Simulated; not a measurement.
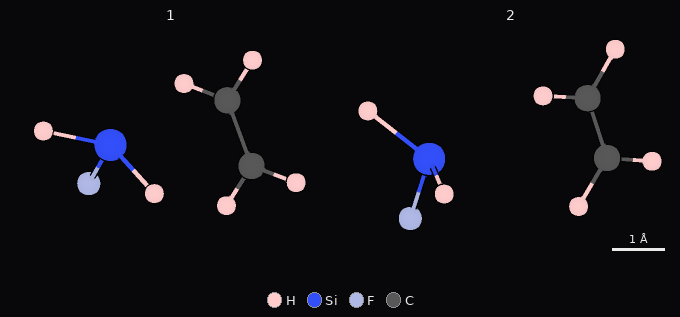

Two geometries of C2H6FSi (multiplicity 2), drawn at one scale. One is the start of a relaxation, the other its converged end. A ball-and-stick model, seen at a tilt.

All numbers below come from an electronic-structure code, UKS BLYP-D4/6-31G*. Settings: collinear spin; force threshold 0.03 eV/Å; at most 50 steps.

Which one is relaxed?

Structure 1 is the relaxed one. The run was meant to prepare an end point of a later path (reaction) calculation, from a guessed geometry; whether the relaxed structure still is that end point isn't judged here. Over 32 accepted moves (35 points after the start) the energy falls by 3.25 kcal/mol. Largest force component: 0.36 eV/Å at the start, 0.012 eV/Å at the end. The line search rejected the trial steps at points 11, 14, 15 of the run, counted from 0. The forces were under the threshold at step 16 (counted from 0), but the run went on from there. An H atom moves most after the best rigid fit: 1.71 Å. By element the largest moves are H 1.71 Å, F 0.85 Å, Si 0.50 Å, C 0.49 Å. Among the contacts that change: H–Si 1.507 → 1.516 Å, C–C 1.341 → 1.349 Å, C–H 1.087 → 1.093 Å, F–Si 1.635 → 1.639 Å. Among the angles between lasting bonds that change: F–Si–H 109.0° → 106.3°.

Limits of the set-up: the start holds two separate molecules, 2.7 Å apart at their closest, whose relative position is a soft coordinate.

The BLYP-D4/6-31G* relaxation behind this (10 atoms in its input) needed 60 s of wall time on 2 threads of Intel Xeon Platinum 8488C (Sapphire Rapids), with a peak memory of 0.18 GiB. The command was `dft run input.yaml --threads 2 --pin off --max-ram 3072MiB --backend cpu --events-out ev --progress --plain --runs-dir out`. The host was shared, so the time is rough. The program was a development build.
